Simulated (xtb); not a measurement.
Run report: C2H4NOSi (charge −1), molecular dynamics

C2H4NOSi, charge −1, computed with GFN2-xTB (xtb 6.7.1).

The starting geometry was optimised with GFN2-xTB.

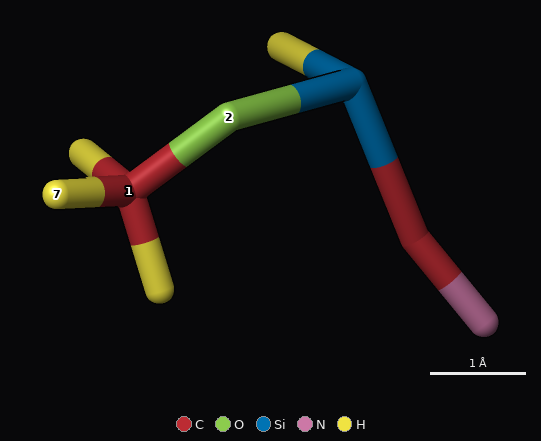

**Figure 1.** The starting structure (stick view, seen at a tilt; atoms are numbered from 1 in the order of the input). Bond lengths as drawn: C–H 1.10 Å, C–N 1.16 Å, C–O 1.37 Å, C–Si 1.86 Å, H–Si 1.52 Å and O–Si 1.70 Å.

### Input (start.xyz)
```
9

C     -0.30540    -1.29675    -0.06568
O      0.88868    -0.74579     0.30810
Si     1.00567     0.89214     0.76197
C      0.31060     1.87699    -0.64942
N      0.22850     2.63630    -1.52904
H     -1.08119    -1.16890     0.70851
H     -0.17794    -2.37701    -0.23845
H     -0.69068    -0.84685    -0.99506
H     -0.17825     1.02986     1.69907
```

### File xcontrol
```
$md
   temp=500
   time=0.2
   step=0.25
   dump=20
   hmass=1
   shake=0
   nvt=false
$end
```

Machine: 1 thread of Intel Xeon (Granite Rapids), 64 GiB of memory available, shared host.

Run as:
```bash
xtb --chrg -1 --md -I xcontrol --gfn2 -- start.xyz > run.log 2> xtb.err
```

### The program's output
```
* xtb version 6.7.1
   ID    Z sym.   atoms
    1    6 C      1, 4
    2    8 O      2
    3   14 Si     3
    4    7 N      5
    5    1 H      6-9

           -------------------------------------------------
          |                Calculation Setup                |
           -------------------------------------------------

          program call               : xtb --chrg -1 --md -I xcontrol --gfn2 -- start.xyz
          coordinate file            : start.xyz
          omp threads                :                     1

           -------------------------------------------------
          |                 G F N 2 - x T B                 |
           -------------------------------------------------

      * Hamiltonian:
        H0-scaling (s, p, d)           1.850000    2.230000    2.230000
        zeta-weighting                 0.500000
      * Dispersion:
        s8                             2.700000
        a1                             0.520000
        a2                             5.000000
        s9                             5.000000
      * Repulsion:
        kExp                           1.500000    1.000000
        rExp                           1.000000
      * Coulomb:
        alpha                          2.000000
        third order                    shell-resolved
        anisotropic                    true
        a3                             3.000000
        a5                             4.000000
        cn-shift                       1.200000
        cn-exp                         4.000000
        max-rad                        5.000000

          ...................................................
          :                      SETUP                      :
          :.................................................:
          :  # basis functions                  30          :
          :  # atomic orbitals                  29          :
          :  # shells                           15          :
          :  # electrons                        28          :
          :  max. iterations                   250          :
          :  Hamiltonian                  GFN2-xTB          :
          :  restarted?                      false          :
          :  GBSA solvation                  false          :
          :  PC potential                    false          :
          :  electronic temp.          300.0000000     K    :
          :  accuracy                    1.0000000          :
          :  -> integral cutoff          0.2500000E+02      :
          :  -> integral neglect         0.1000000E-07      :
          :  -> SCF convergence          0.1000000E-05 Eh   :
          :  -> wf. convergence          0.1000000E-03 e    :
          :  Broyden damping             0.4000000          :
          :  net charge                         -1          :
          :  unpaired electrons                  0          :
          ...................................................

 iter      E             dE          RMSdq      gap      omega  full diag
   1    -15.2539508 -0.152540E+02  0.964E+00    3.11       0.0  T
   2    -15.3108707 -0.569199E-01  0.669E+00    2.22       1.0  T
   3    -15.2734494  0.374213E-01  0.454E+00    2.59       1.0  T
   4    -15.3261607 -0.527113E-01  0.197E+00    2.39       1.0  T
   5    -15.3448347 -0.186740E-01  0.806E-01    2.23       1.0  T
   6    -15.3456136 -0.778974E-03  0.459E-01    2.44       1.0  T
   7    -15.3457237 -0.110087E-03  0.126E-01    2.42       1.0  T
   8    -15.3457634 -0.396754E-04  0.423E-02    2.39       1.0  T
   9    -15.3457656 -0.221219E-05  0.250E-02    2.39       1.3  T
  10    -15.3457655  0.122067E-06  0.126E-02    2.39       2.6  T
  11    -15.3457659 -0.386937E-06  0.285E-03    2.39      11.7  T
  12    -15.3457659 -0.128360E-07  0.138E-03    2.39      24.2  T
  13    -15.3457659 -0.686537E-09  0.395E-04    2.39      84.4  T
  14    -15.3457659 -0.262281E-09  0.140E-04    2.39     238.2  T

   *** convergence criteria satisfied after 14 iterations ***

         #    Occupation            Energy/Eh            Energy/eV
      -------------------------------------------------------------
         1        2.0000           -0.5211421             -14.1810
       ...           ...                  ...                  ...
         8        2.0000           -0.2611586              -7.1065
         9        2.0000           -0.2487231              -6.7681
        10        2.0000           -0.2470966              -6.7238
        11        2.0000           -0.2364259              -6.4335
        12        2.0000           -0.2279993              -6.2042
        13        2.0000           -0.1787879              -4.8651
        14        2.0000           -0.0997582              -2.7146 (HOMO)
        15                         -0.0119063              -0.3240 (LUMO)
        16                         -0.0077374              -0.2105
        17                          0.0608626               1.6562
        18                          0.0909718               2.4755
        19                          0.1900525               5.1716
       ...                                ...                  ...
        29                          1.1983727              32.6094
      -------------------------------------------------------------
                  HL-Gap            0.0878519 Eh            2.3906 eV
             Fermi-level           -0.0558322 Eh           -1.5193 eV

 SCC (total)                   0 d,  0 h,  0 min,  0.004 sec
 SCC setup                      ...        0 min,  0.000 sec (  1.471%)
 Dispersion                     ...        0 min,  0.000 sec (  0.793%)
 classical contributions        ...        0 min,  0.000 sec (  0.252%)
 integral evaluation            ...        0 min,  0.001 sec ( 14.986%)
 iterations                     ...        0 min,  0.002 sec ( 51.233%)
 molecular gradient             ...        0 min,  0.001 sec ( 29.942%)
 printout                       ...        0 min,  0.000 sec (  1.115%)

         :::::::::::::::::::::::::::::::::::::::::::::::::::::
         ::                     SUMMARY                     ::
         :::::::::::::::::::::::::::::::::::::::::::::::::::::
         :: total energy             -15.171520561012 Eh    ::
         :: gradient norm              0.000187647911 Eh/a0 ::
         :: HOMO-LUMO gap              2.390571557685 eV    ::
         ::.................................................::
         :: SCC energy               -15.345762550330 Eh    ::
         :: -> isotropic ES            0.154063945667 Eh    ::
         :: -> anisotropic ES         -0.005624633470 Eh    ::
         :: -> anisotropic XC          0.006541824546 Eh    ::
         :: -> dispersion             -0.006902032035 Eh    ::
         :: repulsion energy           0.174241989318 Eh    ::
         :: add. restraining           0.000000000000 Eh    ::
         :: total charge              -1.000000000000 e     ::
         :::::::::::::::::::::::::::::::::::::::::::::::::::::

           -------------------------------------------------
          |                Property Printout                |
           -------------------------------------------------

    * Orbital Energies and Occupations

         #    Occupation            Energy/Eh            Energy/eV
      -------------------------------------------------------------
         1        2.0000           -0.5211421             -14.1810
         2        2.0000           -0.4644971             -12.6396
         3        2.0000           -0.4237877             -11.5318
         4        2.0000           -0.4069471             -11.0736
         5        2.0000           -0.3591182              -9.7721
         6        2.0000           -0.3556770              -9.6785
         7        2.0000           -0.3311339              -9.0106
         8        2.0000           -0.2611586              -7.1065
         9        2.0000           -0.2487231              -6.7681
        10        2.0000           -0.2470966              -6.7238
        11        2.0000           -0.2364259              -6.4335
        12        2.0000           -0.2279993              -6.2042
        13        2.0000           -0.1787879              -4.8651
        14        2.0000           -0.0997582              -2.7146 (HOMO)
        15                         -0.0119063              -0.3240 (LUMO)
        16                         -0.0077374              -0.2105
        17                          0.0608626               1.6562
        18                          0.0909718               2.4755
        19                          0.1900525               5.1716
        20                          0.2177900               5.9264
        21                          0.2654075               7.2221
        22                          0.3027850               8.2392
        23                          0.3373517               9.1798
        24                          0.3574559               9.7269
        25                          0.3742123              10.1828
       ...                                ...                  ...
        29                          1.1983727              32.6094
      -------------------------------------------------------------
                  HL-Gap            0.0878519 Eh            2.3906 eV
             Fermi-level           -0.0558322 Eh           -1.5193 eV

     #   Z          covCN         q      C6AA      α(0)
     1   6 C        3.705     0.122    18.725     6.186
     2   8 O        1.619    -0.506    23.033     6.478
     3  14 Si       2.631     0.197   189.214    30.203
     4   6 C        1.791    -0.044    32.388     9.198
     5   7 N        0.912    -0.423    31.016     8.054
     6   1 H        0.923    -0.034     3.730     3.020
     7   1 H        0.923    -0.043     3.928     3.099
     8   1 H        0.923    -0.030     3.626     2.978
     9   1 H        0.899    -0.239    14.338     5.925

 Mol. C6AA /au·bohr⁶  :       1858.720931
 Mol. C8AA /au·bohr⁸  :      61126.429837
 Mol. α(0) /au        :         75.140677

Wiberg/Mayer (AO) data.
largest (>0.10) Wiberg bond orders for each atom

 ---------------------------------------------------------------------------
     #   Z sym  total        # sym  WBO       # sym  WBO       # sym  WBO
 ---------------------------------------------------------------------------
     1   6 C    3.985 --     2 O    1.058     8 H    0.979     6 H    0.978
                             7 H    0.975
     2   8 O    1.993 --     1 C    1.058     3 Si   0.826
     3  14 Si   2.799 --     4 C    0.958     9 H    0.859     2 O    0.826
                             5 N    0.154
     4   6 C    3.790 --     5 N    2.762     3 Si   0.958
     5   7 N    2.940 --     4 C    2.762     3 Si   0.154
     6   1 H    0.999 --     1 C    0.978
     7   1 H    0.998 --     1 C    0.975
     8   1 H    0.999 --     1 C    0.979
     9   1 H    0.943 --     3 Si   0.859
 ---------------------------------------------------------------------------

Topologies differ in total number of bonds
Writing topology from bond orders to xtbtopo.mol

molecular dipole:
                 x           y           z       tot (Debye)
 q only:       -0.550      -1.668       0.512
   full:       -1.520      -2.536       0.425       7.593
molecular quadrupole (traceless):
                xx          xy          yy          xz          yz          zz
 q only:        8.402       1.310      -9.290       1.329       8.468       0.888
  q+dip:        7.001      -2.767     -10.466      -2.093       7.656       3.465
   full:        5.798      -2.029      -8.757      -2.182       9.449       2.959

           -------------------------------------------------
          | TOTAL ENERGY              -15.171520561012 Eh   |
          | GRADIENT NORM               0.000187647911 Eh/α |
          | HOMO-LUMO GAP               2.390571557685 eV   |
           -------------------------------------------------
           -------------------------------------------------
          |               Molecular Dynamics                |
           -------------------------------------------------
 trajectories on xtb.trj or xtb.trj.<n>

 MD time /ps        :    0.20
 dt /fs             :    0.25
 SCC accuracy       :    2.00
 temperature /K     :  500.00
 max steps          :   800
 block length (av.) :  5000
 dumpstep(trj) /fs  :   20.00    80
 dumpstep(coords)/fs: 1000.00  4000
 H atoms mass (amu) :     1
 # deg. of freedom  :    27
 SHAKE off
         time (ps)    <Epot>      Ekin   <T>   T     Etot       error
      0    0.00      0.00000   0.0998    0.    0.   -15.07177    0.0000
    200    0.05    -15.05372   0.0428  977. 1000.   -15.08224   -0.0047
    400    0.10    -15.09125   0.0252  978.  589.   -15.08718    0.0002
    600    0.15    -15.10382   0.0439  979. 1027.   -15.08782    0.0008
 average properties
 Epot               :  -15.109786106285197
 Epot (accurate SCC):  -15.128499597773716
 Ekin               :   4.1543634337583644E-002
 Etot               :  -15.068242471947615
 T                  :   971.73737246921803
 normal exit of md()

------------------------------------------------------------------------
------------------------------------------------------------------------
 total:
 *  cpu-time:     0 d,  0 h,  0 min,  2.064 sec
 * ratio c/w:     1.000 speedup
 SCF:
 *  cpu-time:     0 d,  0 h,  0 min,  0.004 sec
 * ratio c/w:     0.997 speedup
 MD:
 *  cpu-time:     0 d,  0 h,  0 min,  2.055 sec
 * ratio c/w:     1.000 speedup
```

### Standard error
```
normal termination of xtb
```

### Trajectory as extended XYZ (Å, eV, eV/Å), 10 frames, from step=0 to step=9
```
9
Properties=species:S:1:pos:R:3 step=0 time_fs=0.0 energy=-412.83811
C    -0.3054   -1.2968   -0.0657
O     0.8887   -0.7458    0.3081
Si    1.0057    0.8921    0.7620
C     0.3106    1.8770   -0.6494
N     0.2285    2.6363   -1.5290
H    -1.0812   -1.1689    0.7085
H    -0.1779   -2.3770   -0.2384
H    -0.6907   -0.8468   -0.9951
H    -0.1782    1.0299    1.6991
9
Properties=species:S:1:pos:R:3 step=1 time_fs=20.0 energy=-411.40855
C    -0.3128   -1.4158   -0.0010
O     0.8684   -0.7302    0.3152
Si    1.0058    0.8660    0.7651
C     0.4272    2.0632   -0.6183
N     0.1959    2.6517   -1.6237
H    -0.8070   -1.6556    0.9854
H    -0.2372   -2.3116   -0.9407
H    -0.9158   -0.8253   -0.7120
H    -0.7182    0.8730    1.7518
9
Properties=species:S:1:pos:R:3 step=2 time_fs=40.0 energy=-411.63865
C    -0.2760   -1.4536    0.0553
O     0.8196   -0.7544    0.2324
Si    0.9715    0.8965    0.7792
C     0.4340    2.0317   -0.6436
N     0.2474    2.6529   -1.5889
H    -0.3423   -2.1521    0.9810
H    -0.1851   -1.8830   -1.0555
H    -1.2861   -0.9834   -0.3296
H    -0.3682    1.4460    1.5565
9
Properties=species:S:1:pos:R:3 step=3 time_fs=60.0 energy=-411.90876
C    -0.2824   -1.5243    0.0582
O     0.7855   -0.6465    0.2202
Si    0.9608    0.9556    0.7770
C     0.3794    1.8489   -0.7331
N     0.3510    2.6928   -1.5261
H    -0.0512   -2.3209    0.6607
H    -0.5193   -1.8292   -1.1744
H    -1.3085   -1.1343    0.4582
H    -0.1739    0.8081    1.6247
9
Properties=species:S:1:pos:R:3 step=4 time_fs=80.0 energy=-412.04566
C    -0.2469   -1.4830    0.1031
O     0.8511   -0.6550    0.2137
Si    0.9203    0.9203    0.7501
C     0.2412    1.8269   -0.7601
N     0.4658    2.7290   -1.5113
H    -0.0662   -2.6795    0.0654
H    -0.8470   -1.3576   -0.7562
H    -0.8257   -1.2409    0.9303
H    -0.6012    1.1939    1.7647
9
Properties=species:S:1:pos:R:3 step=5 time_fs=100.0 energy=-411.22783
C    -0.1755   -1.4302    0.2146
O     0.9241   -0.7613    0.2488
Si    0.8234    0.9049    0.6744
C     0.2952    1.9527   -0.6916
N     0.4884    2.7239   -1.5353
H    -0.2701   -2.3031   -0.4737
H    -0.9974   -0.9516   -0.7369
H    -0.7308   -1.6833    1.2407
H    -0.6087    0.9121    1.7142
9
Properties=species:S:1:pos:R:3 step=6 time_fs=120.0 energy=-411.41810
C    -0.2916   -1.4660    0.2355
O     1.0021   -0.7739    0.2989
Si    0.8143    0.8679    0.7058
C     0.3394    2.0559   -0.7485
N     0.4713    2.7966   -1.6122
H    -0.1739   -2.2094   -0.6697
H    -1.3255   -1.0944   -0.2577
H    -0.3422   -2.0717    1.0353
H    -0.6577    0.7624    1.4646
9
Properties=species:S:1:pos:R:3 step=7 time_fs=140.0 energy=-412.18205
C    -0.2087   -1.6119    0.1604
O     0.8145   -0.7143    0.3203
Si    0.8484    0.9256    0.7200
C     0.4083    1.9530   -0.7873
N     0.4496    2.8321   -1.5788
H    -0.3021   -2.1599   -0.7257
H    -1.1565   -1.2389    0.2752
H    -0.0585   -2.4514    1.0145
H    -0.4577    1.1551    1.1651
9
Properties=species:S:1:pos:R:3 step=8 time_fs=160.0 energy=-411.57831
C    -0.1770   -1.7334    0.1229
O     0.6944   -0.6751    0.3677
Si    0.8551    0.9997    0.7045
C     0.5095    1.8429   -0.8685
N     0.4354    2.8332   -1.5052
H    -0.3556   -1.7950   -1.0906
H    -1.0448   -1.2692    0.8445
H     0.1162   -2.7526    0.5661
H    -0.3535    1.1788    1.4805
9
Properties=species:S:1:pos:R:3 step=9 time_fs=180.0 energy=-411.34515
C    -0.2434   -1.6643    0.1123
O     0.7463   -0.6900    0.4456
Si    0.8466    0.9485    0.7071
C     0.4469    1.8748   -0.9152
N     0.4715    2.8440   -1.5232
H    -0.2969   -1.3834   -0.8956
H    -0.7790   -1.8186    0.8862
H     0.3343   -2.5469    0.1242
H    -0.4441    1.4247    1.3076
```

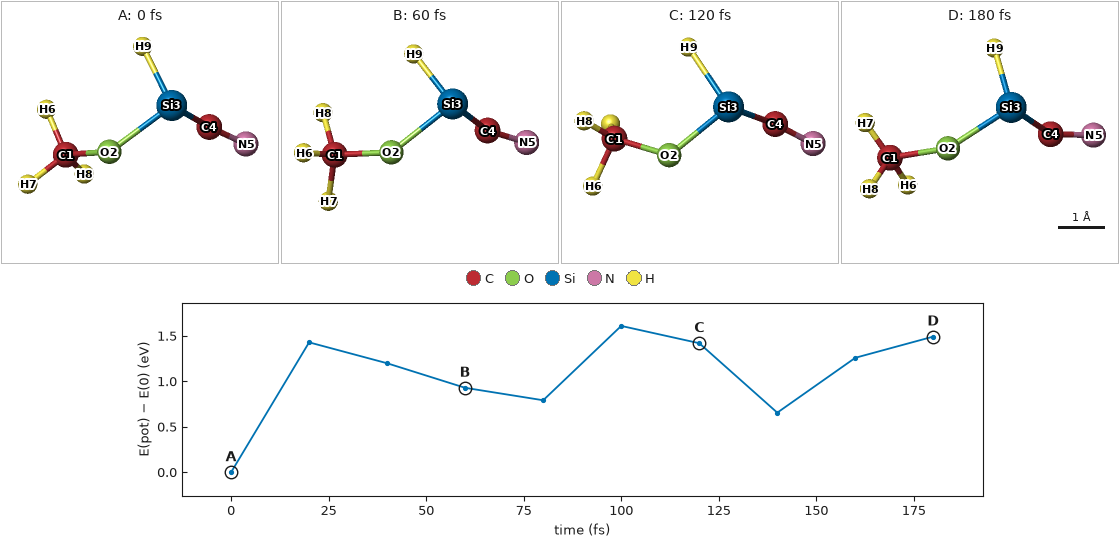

**Figure 2.** Frames of the molecular dynamics (ball-and-stick, seen at a tilt) above the curves, on which the letters mark them. The trajectory kept here has 10 frames over 180 fs. The potential energy ends 1.493 eV above its first value. After an unweighted best fit of the last frame on the first, the root-mean-square displacement is 0.98 Å, and H8 has moved furthest (1.71 Å).

### Results in brief

| quantity | value |
| --- | --- |
| outcome | finished |
| trajectory | 10 frames kept, 180 fs |
| electrons treated | 28 |
| potential energy (first step) | −15.171521 hartree |
| dispersion energy (first step) | −0.006902 hartree |
| basis functions (first step) | 30 |
| wall time | 2.1 s |
| peak memory | 0.071 GiB |

Settings noted for this run: method = gfn2-xtb; task = md; geo = {"prev": "A"}; x = {"md_temperature": 500, "md_time": 0.2, "time_step": 0.25, "md_dump": 20, "hydrogen_mass": 1, "shake": 0, "nvt": "false"}. So short a trajectory is not equilibrated.
